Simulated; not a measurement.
## Single-point calculation of CeO₂

- system: CeO₂ (3 atoms in the cell)
- method: DFT, PBE, plane waves, PAW, no spin polarisation

The structure was built on a prototype by a generator; it need not be a known phase. Figures and captions count atoms from 1; the log counts them from 0 in places.

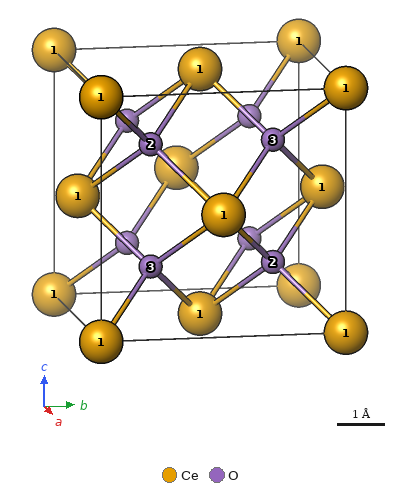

Figure 1. The structure as given in the input (ball-and-stick view of the cell 4 times as large as that of the calculation, set on its symmetry axes, seen slightly off an axis; atoms are numbered from 1 in the order of the input).

Input file
```yaml
crystal:
  lattice:
    - [0.0, 2.7048609279, 2.7048609279]
    - [2.7048609279, 0.0, 2.7048609279]
    - [2.7048609279, 2.7048609279, 0.0]
  atoms:
    - { symbol: Ce, position: [0.0, 0.0, 0.0] }
    - { symbol: O, position: [0.25, 0.25, 0.25] }
    - { symbol: O, position: [0.75, 0.75, 0.75] }
basis:
  ecutwfc: "800 eV"
  ecutrho_ratio: 4
kpoints:
  mp_grid: { grid: [8, 8, 8], shift: [0.5, 0.5, 0.5] }
hamiltonian:
  xc: pbe
scf:
  occupations: { method: gaussian, width: 0.05 }
  algorithm: density_mixing
output:
  forces: true
  stress: true
  write_density: true
  write_potential: true
  elf: true
  volumetric_format: npy
```

Run as:
```bash
dft run input.yaml --threads 4 --pin off --max-ram 6144MiB --backend cpu --events-out ev --progress --plain --runs-dir out
```

Output
```
Warning: crystal.symmetry: narrowed to the stabiliser of the k-point mesh — unitary ops 48 → 12; excluded 36 operations that carry a point of the 8×8×8 mesh (shift [0.5, 0.5, 0.5]) off the mesh (the run samples exactly the mesh kpoints.mp_grid names, as under crystal.symmetry.detect: false, and its converged state has the mesh's symmetry, not the crystal's; ε∞, the Born charges and the force constants of a linear response (`dielectric:` by the response, `phonons.method: dfpt`) are averaged over those of the crystal's operations that the state keeps within a tolerance, where `mesh_tensors`, `unaveraged_element` or `gamma_mean_max_change_ev_ang2` stands beside them; a row that `dielectric.field_direction` solves alone is averaged likewise, with nothing beside; a Γ-centred mesh of equal divisions is mapped onto itself by every operation and keeps the whole group, as does a half-shifted one under kpoints.further_shifts: images)
band count auto-derived: 22 (N_el = 24.0; filled up to band 12; 16 by the electrons, moments and atoms)
Engine: dft, x86_64-unknown-linux-gnu
Pseudopotentials: kind: paw
Pseudopotential: Ce, paw, valence charge 12, recommended cutoff 420 eV (normal), Ce.paw
Pseudopotential: O, paw, valence charge 6, recommended cutoff 420 eV (normal), O.paw
Functional definition: PBE
  parameter kappa = 0.804
  parameter beta = 0.06672455060314922
  exchange = pbe_x(kappa = kappa, mu = beta*pi^2/3)
  correlation = pbe_c(beta = beta)
Crystal: 3 atoms, lattice volume = 39.579 Å³
Basis set: ecut = 800 eV, 2085 PW (Γ), exchange–correlation on 72×72×72 points (8 copies of the dense FFT grid, shifted against one another)
Bands: 22, of which v1, the nominal top of the filled ones, is band 12 counted from 1 (11 counted from 0)
Symmetry: 12 space group operations
k-points: 60 of 512
Non-local potential: Ce, projectors of the file, l = 0: 3, l = 1: 2, l = 2: 2, l = 3: 3
Non-local potential: O, projectors of the file, l = 0: 2, l = 1: 2, l = 2: 1
PAW form: soft (Blöchl's): semilocal exchange-correlation on the pseudo side does not see the compensation charge
PAW one-centre angular grid: Ce, 590 points (default); XC on 64 Gauss nodes
PAW one-centre angular grid: O, 110 points (default); XC on 64 Gauss nodes
Initial density: superposition of atomic densities (neutral atoms: chi_scale 0, normalization atom), corrected by the library's trained network
Initial wavefunctions: pseudopotential atomic-orbital guess
Functional: x = pbe(κ = 0.804, μ = 0.2195149727645171), c = pbe(β = 0.06672455060314922)
SCF iter   1: F=—  HF=-7715.815015 eV  |F-HF|=—  |Δ(HF+E_count)|=         —  Δρ=4.60e-3  dr2=4.86e-3  ethr=1.77e-3  ⟨swp⟩=5.9  Hψ=6608  notcnv=0
preconditioner: auto → none  [insulator: Δε(μ)=2.038 eV  Ē_g=11.855 eV  σ=0.050 eV  W_gap=1.00  n_scr=14 (ndim 8)  ℏωp=27.7 eV  f_vac=0.032  D(μ)=0.00/eV (n_scr^D=0)  ε∞_Penn≈6.5]
SCF iter   2: F=—  HF=-7715.820080 eV  |F-HF|=—  |Δ(HF+E_count)|=   5.07e-3  Δρ=8.12e-3  dr2=2.86e-2  ethr=2.02e-5  ⟨swp⟩=2.3  Hψ=2838  notcnv=0  defer=150
SCF iter   3: F=—  HF=-7715.819584 eV  |F-HF|=—  |Δ(HF+E_count)|=   4.96e-4  Δρ=6.42e-3  dr2=1.80e-2  ethr=2.02e-5  ⟨swp⟩=2.0  Hψ=2280  notcnv=0  defer=150
SCF iter   4: F=—  HF=-7715.818471 eV  |F-HF|=—  |Δ(HF+E_count)|=   1.11e-3  Δρ=2.96e-3  dr2=3.72e-3  ethr=2.02e-5  ⟨swp⟩=2.0  Hψ=1560  notcnv=0  defer=150
SCF iter   5: F=—  HF=-7715.818277 eV  |F-HF|=—  |Δ(HF+E_count)|=   1.95e-4  Δρ=6.30e-4  dr2=1.74e-4  ethr=1.55e-5  ⟨swp⟩=2.0  Hψ=1560  notcnv=0  defer=150
SCF iter   6: F=—  HF=-7715.818275 eV  |F-HF|=—  |Δ(HF+E_count)|=   1.11e-6  Δρ=2.85e-5  dr2=2.65e-7  ethr=7.26e-7  ⟨swp⟩=2.1  Hψ=1350  notcnv=0  defer=150
SCF iter   7: F=—  HF=-7715.818278 eV  |F-HF|=—  |Δ(HF+E_count)|=   2.71e-6  Δρ=6.17e-6  dr2=1.00e-8  ethr=4.17e-10  ⟨swp⟩=13.5  Hψ=8790  notcnv=0
SCF iter   8: F=-7715.818278 eV  HF=-7715.818278 eV  |F-HF|=4.04e-9  |Δ(HF+E_count)|=   5.77e-9  Δρ=3.56e-6  dr2=4.65e-9  ethr=4.18e-11  ⟨swp⟩=5.7  Hψ=6232  notcnv=0
SCF 1 converged in 8 iterations: F = -7715.818278 eV  dr2 = 4.65e-9
  greatest PAW one-centre occupation: 0.988 electrons in one spin orbital (limit 2), on the Ce atom at site 0 (counted from 0), in its partial waves of l = 0
```

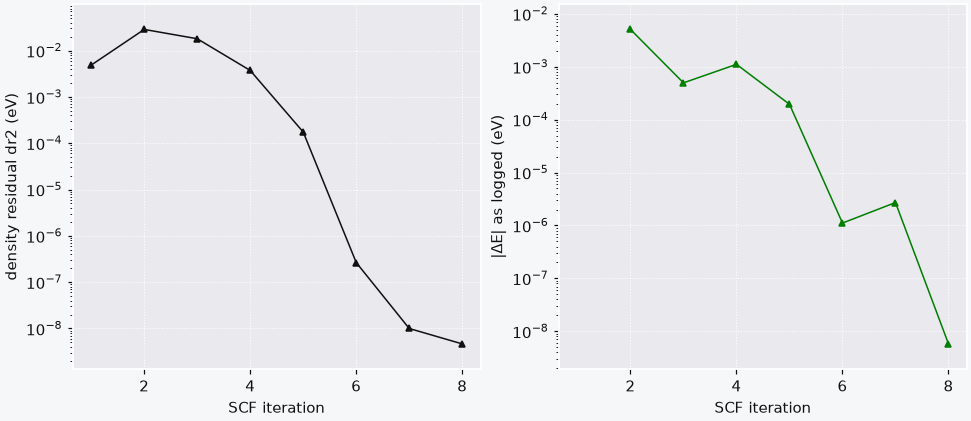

Figure 2. Convergence of the self-consistent field: density residual dr2 and size of the energy change against the SCF iteration. The residual comes down, with one marked jump up, by a factor of about 6, at step 2.

```
SCF converged after 8 iterations
Free energy (F): -7715.818278 eV
Harris-Foulkes:  -7715.818278 eV  (|F-HF|=4.04e-9)
Internal energy: -7715.818278 eV  (E = F + TS)
E sigma→0 (E₀):  -7715.818278 eV
Fermi energy:    12.210583 eV
--- Per-component energies (eV) ---
  E_band       = 31.518144
  E_kinetic    = 740.143084
  E_local      = -919.544135  (includes V_loc(G=0)·N_el)
  E_nonlocal   = 31.786367
  E_hartree    = 327.724589
  E_xc         = -380.105461
  E_vxc        = -447.924501  (∫ρ·V_xc dr)
  E_paw        = -5785.981977  (= ΣΔE_a)
  E_vpaw       = -28.391599  (= ΣTr[D̂ρ^β])
  E_aug_tail   = 0.000328  (compensation charges beyond the density's cutoff)
  E_ewald      = -1729.841073
  E_smearing   = -0.000000  (= −TS)
  E_closure    = 0.000000  (closes the sum)
  Σ components = -7715.818278   (vs F -7715.818278, Δ=0.00e0)
--- Forces (eV/Å), atoms counted from 1 ---
  atom   1  Ce    -0.00000000     0.00000000    -0.00000000
  atom   2  O      0.00000022     0.00000022     0.00000022
  atom   3  O     -0.00000022    -0.00000022    -0.00000022
  max |Σ_I F_I| component: 1.85e-17 eV/Å
--- Stress (GPa, compression-positive) ---
        5.562397      -0.000006      -0.000006
       -0.000006       5.562397      -0.000006
       -0.000006      -0.000006       5.562397
  P = ⅓ Tr σ = 5.5624 GPa (55.624 kbar)
--- Band table (eV; the first three rows and the last of 60) ---
  k-point 0: bands = ["-21.1894", "-5.2835", "-4.2012", "-3.4195", "-3.4195", "-3.2401", "7.3665", "7.3665", "7.4322", "10.5608", "10.5838", "10.5838", "13.5316", "13.5316", "13.5356", "13.7918", "14.1554", "14.1658", "14.1658", "17.3579", "17.3579", "18.3656"]
  k-point 1: bands = ["-21.1502", "-5.8577", "-4.4218", "-3.4477", "-3.4102", "-2.6483", "7.5366", "7.5977", "7.9132", "10.2927", "10.4159", "10.7073", "13.4953", "13.5197", "13.5441", "13.8184", "13.9890", "14.0324", "14.0986", "17.5819", "17.6494", "18.9276"]
  k-point 2: bands = ["-21.0730", "-6.5939", "-4.8166", "-3.5336", "-3.4112", "-1.8097", "7.8960", "7.9413", "8.8582", "10.0071", "10.2682", "10.7095", "13.4308", "13.4760", "13.5448", "13.6674", "13.9287", "13.9406", "14.0114", "17.8658", "18.0022", "19.6154"]
  k-point 59: bands = ["-20.9700", "-7.1880", "-5.5721", "-3.6910", "-3.0270", "-1.1166", "8.3995", "8.4366", "9.4682", "9.9996", "10.3164", "10.8497", "13.2271", "13.3970", "13.4202", "13.5458", "13.9269", "13.9462", "14.1546", "17.7587", "18.2433", "20.2293"]
```

File rho_z.tsv
```
# z_ang	rho[e/angstrom^3]
# format = dft-planar-average/11
# lattice	0.000000000	2.704860928	2.704860928
# lattice	2.704860928	0.000000000	2.704860928
# lattice	2.704860928	2.704860928	0.000000000
# sites	3
# site	58	0.000000000	0.000000000	0.000000000
# site	8	1.352430464	1.352430464	1.352430464
# site	8	4.057291392	4.057291392	4.057291392
0.000000	5.942760e-1
0.106257	6.127197e-1
0.212514	6.628789e-1
0.318771	7.311738e-1
0.425028	8.001305e-1
0.531285	8.535714e-1
0.637542	8.807172e-1
0.743799	8.776678e-1
0.850056	8.463437e-1
0.956313	7.917465e-1
1.062570	7.192298e-1
1.168827	6.336230e-1
1.275084	5.403178e-1
1.381341	4.466879e-1
1.487598	3.616081e-1
1.593855	2.929110e-1
1.700112	2.448108e-1
1.806369	2.173384e-1
1.912626	2.085296e-1
2.018882	2.173384e-1
2.125139	2.448108e-1
2.231396	2.929110e-1
2.337653	3.616081e-1
2.443910	4.466879e-1
2.550167	5.403178e-1
2.656424	6.336230e-1
2.762681	7.192298e-1
2.868938	7.917465e-1
2.975195	8.463437e-1
3.081452	8.776678e-1
3.187709	8.807172e-1
3.293966	8.535714e-1
3.400223	8.001305e-1
3.506480	7.311738e-1
3.612737	6.628789e-1
3.718994	6.127197e-1
```

File v_z.tsv
```
# z_ang	v_es[eV]	v_tot[eV]
# format = dft-planar-average/11
# xc	pbe
# density_cutoff_ev	3200
# datasets	Ce=:simpson_from_first_knot:soft	O=:simpson_from_first_knot:soft
# lattice	0.000000000	2.704860928	2.704860928
# lattice	2.704860928	0.000000000	2.704860928
# lattice	2.704860928	2.704860928	0.000000000
# sites	3
# site	58	0.000000000	0.000000000	0.000000000
# site	8	1.352430464	1.352430464	1.352430464
# site	8	4.057291392	4.057291392	4.057291392
0.000000	3.274421e-1	-1.334844e1
0.106257	3.127947e-1	-1.336798e1
0.212514	2.659385e-1	-1.341039e1
0.318771	2.634636e-1	-1.337728e1
0.425028	4.422601e-1	-1.310025e1
0.531285	8.391331e-1	-1.251512e1
0.637542	1.432045e0	-1.164821e1
0.743799	2.220931e0	-1.048858e1
0.850056	3.224616e0	-9.028247e0
0.956313	4.442640e0	-7.285911e0
1.062570	5.843589e0	-5.307459e0
1.168827	7.366705e0	-3.202819e0
1.275084	8.919997e0	-1.066669e0
1.381341	1.040153e1	9.345328e-1
1.487598	1.175403e1	2.624616e0
1.593855	1.297386e1	4.124467e0
1.700112	1.400809e1	5.489904e0
1.806369	1.469125e1	6.381621e0
1.912626	1.492103e1	6.652678e0
2.018882	1.469125e1	6.381621e0
2.125139	1.400809e1	5.489904e0
2.231396	1.297386e1	4.124467e0
2.337653	1.175403e1	2.624616e0
2.443910	1.040153e1	9.345328e-1
2.550167	8.919997e0	-1.066669e0
2.656424	7.366705e0	-3.202819e0
2.762681	5.843589e0	-5.307459e0
2.868938	4.442640e0	-7.285911e0
2.975195	3.224616e0	-9.028247e0
3.081452	2.220931e0	-1.048858e1
3.187709	1.432045e0	-1.164821e1
3.293966	8.391331e-1	-1.251512e1
3.400223	4.422601e-1	-1.310025e1
3.506480	2.634636e-1	-1.337728e1
3.612737	2.659385e-1	-1.341039e1
3.718994	3.127947e-1	-1.336798e1
```

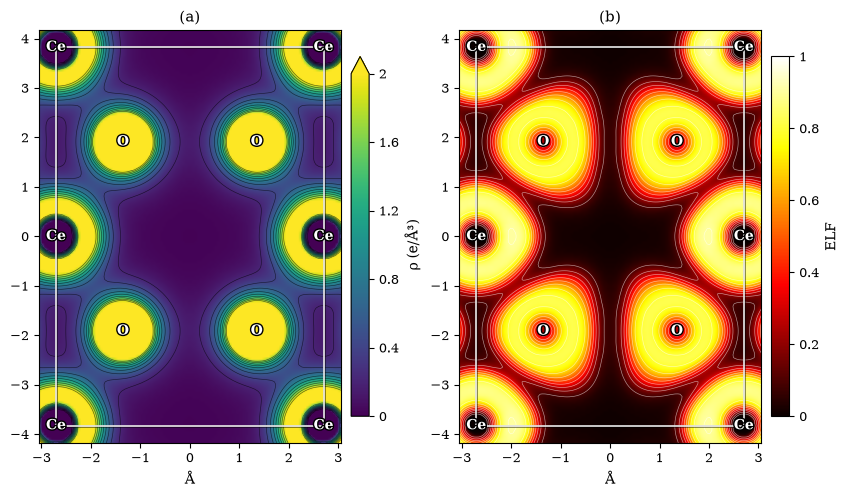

Figure 3. (a) valence pseudo-density; (b) electron localisation function on the (101) plane of the conventional cell. The section cuts through Ce and O sites. Ce–O (2.34 Å): ρ at the midpoint is about 0.54 e/Å³, with its minimum of 0.49 e/Å³ about 1.3 Å from Ce; the ELF peaks at about 0.80 in the valence shell of O, 0.6 Å from its nucleus, and drops to about 0.20 between the two atoms. Away from the nuclei the density in this plane falls to 0.02 e/Å³ at its lowest. The strong features right at Ce lie inside the PAW spheres (semicore, d or f shells) and say nothing about bonding. In a PAW calculation such maps are meaningful between the atoms, not at the nuclei.

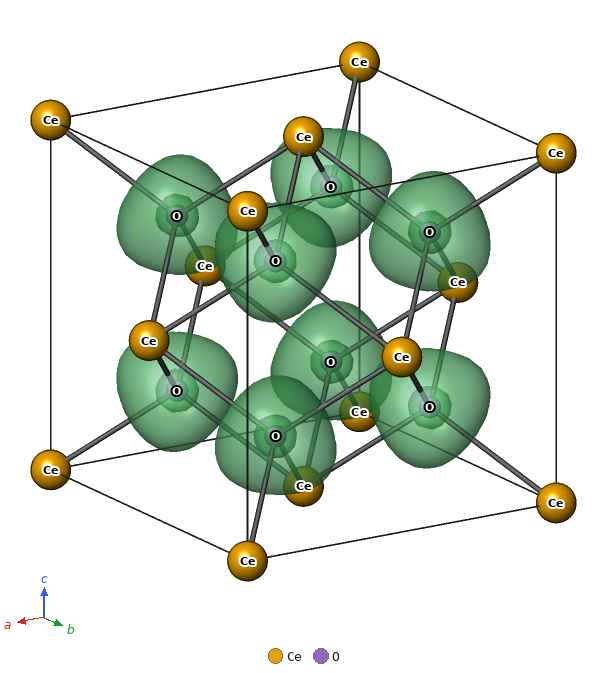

Figure 4. Isosurface of the ELF at 0.65 (green), seen at an oblique angle. Core shells and regions of very low density are left out. Sticks mark near contacts. The outline is the cell set on symmetry axes. Along the contacts the grid gives the following. Ce–O (2.34 Å): the ELF peaks at about 0.85 in the valence shell of O, 0.6 Å from its nucleus, and drops to about 0.20 between the two atoms.

Results in brief

```csv
quantity,value
outcome,converged
space group (tolerance 0.01 Å),Fm-3m (225)
electrons treated,24
free energy,−7715.8183 eV
Fermi energy,12.211 eV
gap on the k-point mesh,2.01 eV
pressure,5.56 GPa
largest force (length of the vector),under 0.001 eV/Å
hardware,"4 threads of Intel Xeon (Sapphire Rapids), 16 GiB of memory available, shared host"
wall time,2.5 s (CPU time 8.8 s)
peak memory,0.5 GiB
```

Settings chosen away from the usual ones: kpoints.mp_grid.shift = [0.5, 0.5, 0.5], basis.ecutwfc = "800 eV", scf.algorithm = "density_mixing". Warnings of the run: the k-point mesh lowers the symmetry that the run can use. The cell is under a pressure of 5.6 GPa at this level, so it is not at its equilibrium volume.
